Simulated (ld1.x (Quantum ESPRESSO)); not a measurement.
## Pseudopotential generation, with input and output: Bi

Bismuth (Bi, Z = 83), core [Xe] 4f14, reference valence 5d10 6s1.75 6p3.25, valence charge 15. Level asked for: PAW potential, PBEsol, fully relativistic, made with ld1.x (Quantum ESPRESSO) 7.5.

What the run reported:

- outcome: ended with an error
- hardware: 1 CPU thread, shared host

What went wrong:

The generator stopped with the message “compute_chi: chi too large beyond r_c”. In words: the function χ = (ε − T − V_loc)φ does not vanish beyond the cutoff radius. The 5d radius (0.450 bohr) lies inside the outermost all-electron node (0.511 bohr).

Input:
```
 &input
   title='Bi', zed=83., rel=2, dft='PBESOL', iswitch=3,
   config='[Xe] 4f14 5d10 6s1.75 6p3.25', rel_dist='average',
   nld=5, rlderiv=2.35, eminld=-4.0, emaxld=5.0, deld=0.02
 /
 &inputp
   pseudotype=3, lpaw=.true., tm=.true., lloc=-1, rcloc=0.50,
   nlcc=.false.,
   which_augfun='PSQ', rmatch_augfun_nc=.true.,
   file_pseudopw='Bi.UPF', file_wfcaegen='ae.wfc', file_wfcncgen='nc.wfc', file_beta='beta', file_chi='chi', file_wfcusgen='us.wfc'
 /
6
6S  1  0   1.75   0.00  1.30  1.65  0.0
6S  1  0   0.00  -0.75  1.30  1.65  0.0
6P  2  1   3.25   0.00  1.65  2.15  0.0
6P  2  1   0.00   1.15  1.65  2.15  0.0
5D  3  2  10.00   0.00  0.35  0.45  0.0
5D  3  2   0.00  -1.05  0.35  0.45  0.0
 &test
   configts(1)='5d10 6s1.75 6p3.25'
 /
```

Run as:
```bash
ld1.x < Bi.in > Bi.out
```

Log:
```
     Program LD1 v.7.5
     --------------------------- All-electron run ----------------------------

     Bi
     dirac relativistic calculation

     atomic number is 83.00
     dft =PBESOL   lsd =0 sic =0 latt =0  beta=0.20 tr2=1.0E-14
     Exchange-correlation= PBESOL
                           (   1   4  10   8   0   0   0)
     mesh =1283 r(mesh) = 100.09897 a.u. xmin = -7.00 dx = 0.01250
     1 Ry =  13.60569312 eV, c = 137.03599908

     n l j   nl                  e(Ry)          e(Ha)          e(eV)
     Spin orbit split results
     1 0 0.5 1S 1( 2.00)     -6651.0471     -3325.5236    -90492.1058
     2 0 0.5 2S 1( 2.00)     -1193.9566      -596.9783    -16244.6077
     2 1 0.5 2P 1( 2.00)     -1147.0605      -573.5302    -15606.5528
     2 1 1.5 2P 1( 4.00)      -976.6204      -488.3102    -13287.5969
     3 0 0.5 3S 1( 2.00)      -288.1672      -144.0836     -3920.7142
     3 1 0.5 3P 1( 2.00)      -267.0029      -133.5014     -3632.7595
     3 1 1.5 3P 1( 4.00)      -228.8437      -114.4219     -3113.5775
     4 0 0.5 4S 1( 2.00)       -66.1280       -33.0640      -899.7171
     4 1 0.5 4P 1( 2.00)       -56.9334       -28.4667      -774.6183
     4 1 1.5 4P 1( 4.00)       -47.5222       -23.7611      -646.5727
     3 2 1.5 3D 1( 4.00)      -194.2066       -97.1033     -2642.3157
     3 2 2.5 3D 1( 6.00)      -186.1165       -93.0583     -2532.2441
     5 0 0.5 5S 1( 2.00)       -11.5877        -5.7939      -157.6589
     5 1 0.5 5P 1( 2.00)        -8.3982        -4.1991      -114.2638
     5 1 1.5 5P 1( 4.00)        -6.5798        -3.2899       -89.5225
     4 2 1.5 4D 1( 4.00)       -32.5818       -16.2909      -443.2977
     4 2 2.5 4D 1( 6.00)       -30.8256       -15.4128      -419.4042
     4 3 2.5 4F 1( 6.00)       -11.4301        -5.7151      -155.5144
     4 3 3.5 4F 1( 8.00)       -11.0265        -5.5133      -150.0235
     5 2 1.5 5D 1( 4.00)        -2.1411        -1.0705       -29.1310
     5 2 2.5 5D 1( 6.00)        -1.9199        -0.9600       -26.1221
     6 0 0.5 6S 1( 1.75)        -1.0814        -0.5407       -14.7134
     6 1 0.5 6P 1( 1.08)        -0.4579        -0.2289        -6.2296
     6 1 1.5 6P 1( 2.17)        -0.3122        -0.1561        -4.2480
     Averaged results
     1 0     1S 1( 2.00)     -6651.0471     -3325.5236    -90492.1058
     2 0     2S 1( 2.00)     -1193.9566      -596.9783    -16244.6077
     2 1     2P 1( 6.00)     -1033.4337      -516.7169    -14060.5822
     3 0     3S 1( 2.00)      -288.1672      -144.0836     -3920.7142
     3 1     3P 1( 6.00)      -241.5634      -120.7817     -3286.6381
     4 0     4S 1( 2.00)       -66.1280       -33.0640      -899.7171
     4 1     4P 1( 6.00)       -50.6593       -25.3296      -689.2546
     3 2     3D 1(10.00)      -189.3526       -94.6763     -2576.2728
     5 0     5S 1( 2.00)       -11.5877        -5.7939      -157.6589
     5 1     5P 1( 6.00)        -7.1859        -3.5930       -97.7696
     4 2     4D 1(10.00)       -31.5281       -15.7640      -428.9616
     4 3     4F 1(14.00)       -11.1995        -5.5997      -152.3768
     5 2     5D 1(10.00)        -2.0084        -1.0042       -27.3256
     6 0     6S 1( 1.75)        -1.0814        -0.5407       -14.7134
     6 1     6P 1( 3.25)        -0.3608        -0.1804        -4.9085

     final scf error:  2.5E-15 reached in  26 iterations

     Etot =  -43151.276880 Ry,  -21575.638440 Ha, -587103.031088 eV

     Ekin =   50476.706719 Ry,   25238.353360 Ha,  686770.581482 eV
     Encl = -109435.428409 Ry,  -54717.714204 Ha,-1488944.855710 eV
     Eh   =   16593.068854 Ry,    8296.534427 Ha,  225760.202797 eV
     Exc  =    -785.624044 Ry,    -392.812022 Ha,  -10688.959657 eV

     normalization and overlap integrals

     s(1S/1S) =  1.000000  <r> =   0.0158  <r2> =    0.0003  r(max) =   0.0096
     s(2S/2S) =  1.000000  <r> =   0.0658  <r2> =    0.0052  r(max) =   0.0561
     s(2P/2P) =  1.000000  <r> =   0.0539  <r2> =    0.0036  r(max) =   0.0415
     s(2P/2P) =  1.000000  <r> =   0.0629  <r2> =    0.0048  r(max) =   0.0489
     s(3S/3S) =  1.000000  <r> =   0.1710  <r2> =    0.0336  r(max) =   0.1582
     s(3P/3P) =  1.000000  <r> =   0.1616  <r2> =    0.0305  r(max) =   0.1486
     s(3P/3P) =  1.000000  <r> =   0.1780  <r2> =    0.0368  r(max) =   0.1643
     s(4S/4S) =  1.000000  <r> =   0.3770  <r2> =    0.1606  r(max) =   0.3565
     s(4P/4P) =  1.000000  <r> =   0.3778  <r2> =    0.1626  r(max) =   0.3521
     s(4P/4P) =  1.000000  <r> =   0.4126  <r2> =    0.1935  r(max) =   0.3843
     s(3D/3D) =  1.000000  <r> =   0.1545  <r2> =    0.0280  r(max) =   0.1279
     s(3D/3D) =  1.000000  <r> =   0.1595  <r2> =    0.0297  r(max) =   0.1312
     s(5S/5S) =  1.000000  <r> =   0.8314  <r2> =    0.7745  r(max) =   0.7739
     s(5P/5P) =  1.000000  <r> =   0.8851  <r2> =    0.8829  r(max) =   0.8034
     s(5P/5P) =  1.000000  <r> =   0.9750  <r2> =    1.0719  r(max) =   0.8879
     s(4D/4D) =  1.000000  <r> =   0.4162  <r2> =    0.2001  r(max) =   0.3748
     s(4D/4D) =  1.000000  <r> =   0.4273  <r2> =    0.2107  r(max) =   0.3843
     s(4F/4F) =  1.000000  <r> =   0.4381  <r2> =    0.2292  r(max) =   0.3391
     s(4F/4F) =  1.000000  <r> =   0.4443  <r2> =    0.2356  r(max) =   0.3434
     s(5D/5D) =  1.000000  <r> =   1.2100  <r2> =    1.6947  r(max) =   1.0188
     s(5D/5D) =  1.000000  <r> =   1.2540  <r2> =    1.8234  r(max) =   1.0446
     s(6S/6S) =  1.000000  <r> =   2.1679  <r2> =    5.3223  r(max) =   1.8564
     s(6P/6P) =  1.000000  <r> =   2.7231  <r2> =    8.5602  r(max) =   2.2115
     s(6P/6P) =  1.000000  <r> =   3.1566  <r2> =   11.5570  r(max) =   2.5374

     ------------------------ End of All-electron run ------------------------

     --------------------- Generating PAW atomic setup --------------------

      Generating local potential from pseudized AE potential:
      Matching radius rcloc =   0.5000

      Local pseudo, rcloc= 0.500 Estimated cut-off energy=    97.45 Ry

      Computing core charge for PAW:

       r > 0.86 : true rho core
       r < 0.86 : rho core = a sin(br)/r    a=  31.76  b=   2.88

      Integrated core pseudo-charge :  14.91

     Fully relativistic calculation: |psi|^2

     Wfc 6S LC norm =  0.99988300 SC norm =  0.00011357 missing  0.00000343
     Speed at rcutus      1.198 a.u.,  v/c =  0.008744,  (v/c)^2 =  0.00007645

     Wfc 6P LC norm =  0.99992856 SC norm =  0.00007114 missing  0.00000030
     Speed at rcutus      0.806 a.u.,  v/c =  0.005885,  (v/c)^2 =  0.00003464

     Wfc 6P LC norm =  0.99994809 SC norm =  0.00004580 missing  0.00000611
     Speed at rcutus      0.734 a.u.,  v/c =  0.005355,  (v/c)^2 =  0.00002867

     Wfc 5D LC norm =  0.99963604 SC norm =  0.00036388 missing  0.00000007
     Speed at rcutus      1.797 a.u.,  v/c =  0.013110,  (v/c)^2 =  0.00017186

     Wfc 5D LC norm =  0.99965940 SC norm =  0.00033966 missing  0.00000095
     Speed at rcutus      2.125 a.u.,  v/c =  0.015505,  (v/c)^2 =  0.00024040
      Wfc-us  6S rcutus= 1.659  Estimated cut-off energy=    15.11 Ry
      Wfc-us  6S rcutus= 1.659  Estimated cut-off energy=    15.45 Ry
      Wfc-us  6P rcutus= 2.130  Estimated cut-off energy=    16.33 Ry
      Wfc-us  6P rcutus= 2.130  Estimated cut-off energy=    15.78 Ry
      Wfc-us  6P rcutus= 2.130  Estimated cut-off energy=    19.10 Ry
      Wfc-us  6P rcutus= 2.130  Estimated cut-off energy=    17.72 Ry
      Wfc-us  5D rcutus= 0.452  Estimated cut-off energy=   674.01 Ry
      l=   2 integral=    0.000061088 r(ikk)     0.531878283

 %%%%%%%%%%%%%%%%%%%%%%%%%%%%%%%%%%%%%%%%%%%%%%%%%%%%%%%%%%%%%%%%%%%%%%%%%%%%%%
     Error in routine compute_chi (1):
     chi too large beyond r_c
 %%%%%%%%%%%%%%%%%%%%%%%%%%%%%%%%%%%%%%%%%%%%%%%%%%%%%%%%%%%%%%%%%%%%%%%%%%%%%%

     stopping ...
```

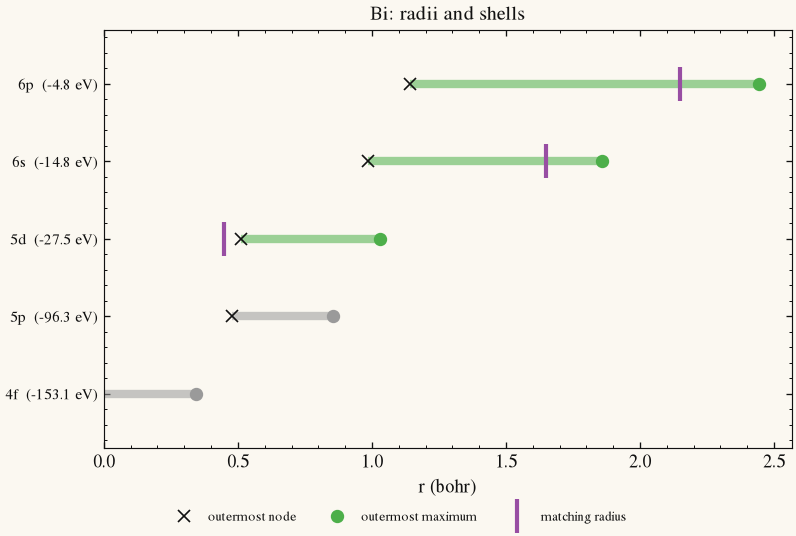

Fig. 1: Outer shells of the all-electron reference atom: each bar runs from the outermost node (or the nucleus) to the outermost maximum of u(r); the tick is the radius chosen for the pseudo-wave. Shells without a tick have no pseudo-wave of their own. Levels, nodes and maxima are from ld1.x, scalar-relativistic.

- Radii against the shells: 5d: 0.45 bohr, inside the outermost node; 6s: 1.65 bohr, between node and maximum; 6p: 2.15 bohr, between node and maximum.

Timing: the calculation behind this lasted 0.14 s of wall time on one thread (processor not recorded).
